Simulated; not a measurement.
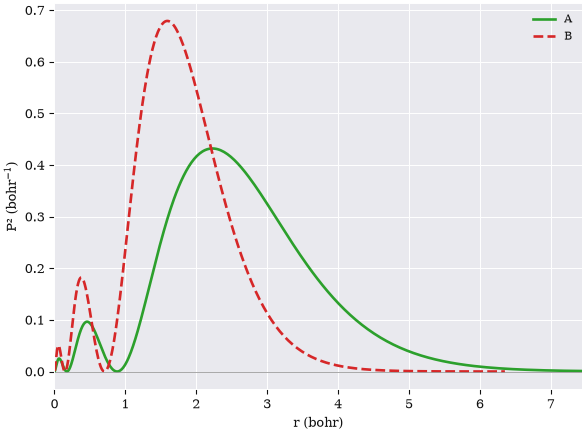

Two nuclei with the same 11 electrons, [Ne] 3s1 (high spin), were computed: Mg⁺; Si³⁺. Theory: non-relativistic Kohn-Sham, LB94 model potential, spin-polarised, spherical densities, point nucleus (computed with the in-house radial solver).

The plot shows P² of the 3s up orbital in both runs.

**Which curve belongs to which run?**

A is Mg⁺ (⟨r⟩ = 2.66 bohr, eigenvalue −15.8 eV); B is Si³⁺ (⟨r⟩ = 1.81 bohr, eigenvalue −46.3 eV). The larger nuclear charge pulls the orbital in.

Time and hardware: of two timed runs behind this, the shorter needed 2 s of wall time and the longer 2.1 s, on one thread (processor not recorded).
